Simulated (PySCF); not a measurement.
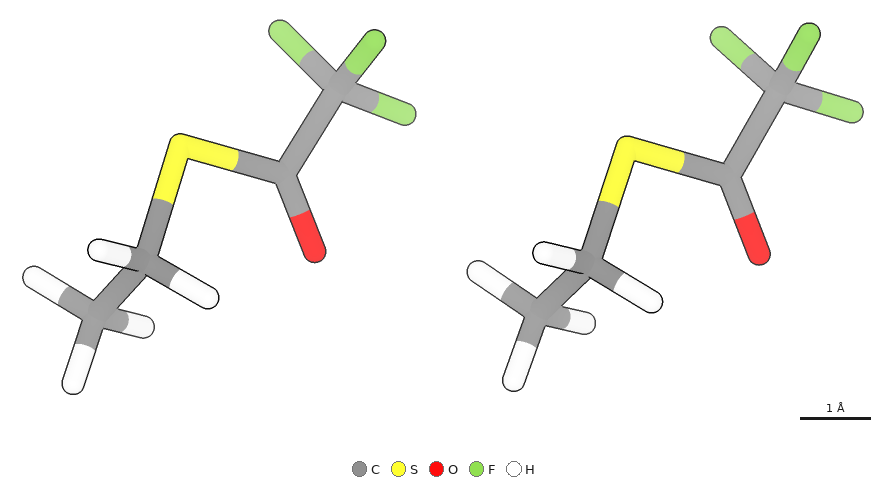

Two geometries of C$_{4}$H$_{5}$F$_{3}$OS, drawn at one scale. One is the start of a relaxation, the other its converged end. A stick model, seen from a free direction.

Computed with PySCF 2.14.0, density-fitted response routines, PBE0-D3(BJ)/def2-SVP geometry optimisation, gas phase. 

### Which geometry has the lower energy?

The left one is the relaxed one. The start comes from GFN2-xTB. Over 6 geometry steps the energy falls by 0.055 eV. Largest force component: 1.2 eV/Å at the start, 0.02 eV/Å at the end. The atom that moves furthest after the best rigid fit is an F atom (0.16 Å). Largest moves by element: F 0.16 Å, H 0.09 Å, S 0.07 Å, O 0.05 Å, C 0.05 Å. Near-neighbour distances that change, for instance: C–S 1.736 → 1.760 Å, C–S 1.830 → 1.817 Å, C–H 1.087 → 1.100 Å, C–F 1.330 → 1.319 Å. Among the angles between lasting bonds that change: H–C–H 110.2° → 108.2°, C–C–S 111.5° → 113.6°. The run took roughly 60 core-seconds on a shared host.
